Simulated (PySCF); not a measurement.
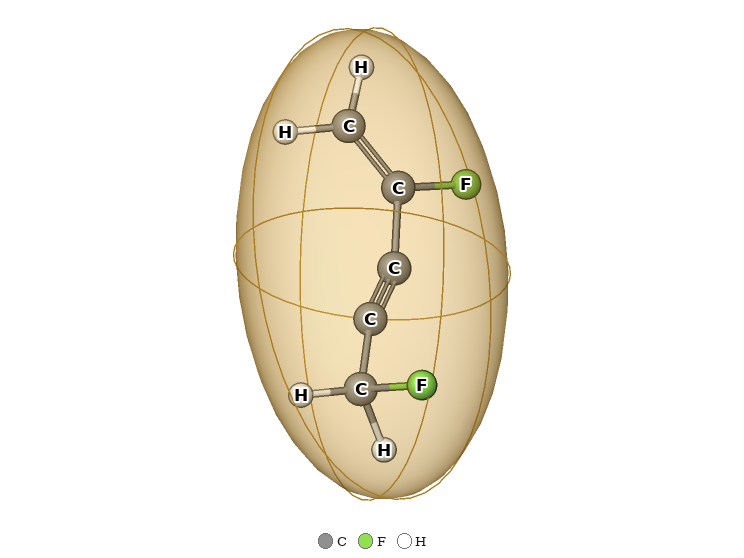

The ellipsoid shows the static dipole polarisability: its half-axes are proportional to the principal values. Geometry: a frame of a GFN2-xTB molecular-dynamics simulation, not a minimum. Method: PBE0/def2-SVPD (PySCF 2.14.0).

How large and how anisotropic is the polarisability?

Principal values 43.8, 56.1, 96.7 bohr³; mean 65.6 bohr³ (9.72 Å³); anisotropy 48.0 bohr³, so the longest axis is 2.21 times the shortest.

Time and hardware: the TDDFT PBE0/def2-SVPD run behind this (11 atoms in its input) took 42 s on one thread (processor not recorded).
